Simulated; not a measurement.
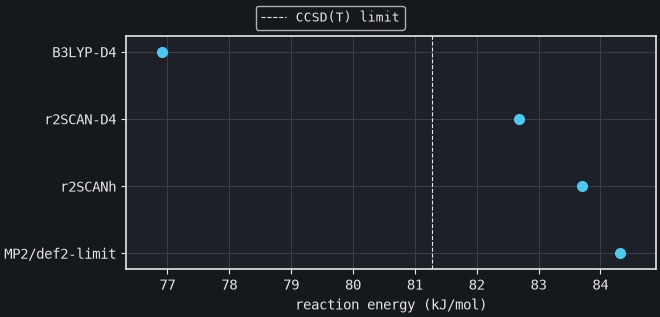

Electronic reaction energy of CH₅BrSi (C[SiH2]Br) + AlBSiNH₅ (B1[NH][AlH][SiH2]1) → CH₇AlBNSi (C[N]1B[SiH2][AlH]1) + SiH₃Br ([SiH3]Br) (SMILES in brackets) at several levels (functionals in def2-TZVPP unless a basis is named), isolated molecules at PBE0-D4 triple-zeta geometries, minima by their frequencies, no zero-point or thermal terms. The line is frozen-core CCSD(T) at the basis limit (MP2 extrapolated from triple and quadruple zeta, plus CCSD(T) less MP2 in a smaller set). No dispersion term is added to r2SCANh.

What range do the values span, the line included?

From 76.9 kJ/mol (B3LYP-D4) to 84.3 kJ/mol (MP2/def2-limit).

Which level comes closest to the line (CCSD(T) limit), and which misses most?

Closest r2SCAN-D4 (82.7 kJ/mol), against 81.3 kJ/mol; farthest B3LYP-D4 (76.9 kJ/mol).

Known limits of this run: no scalar relativity up to krypton; outer-core shells are correlated without core-valence functions, which makes the correlated values less sure.
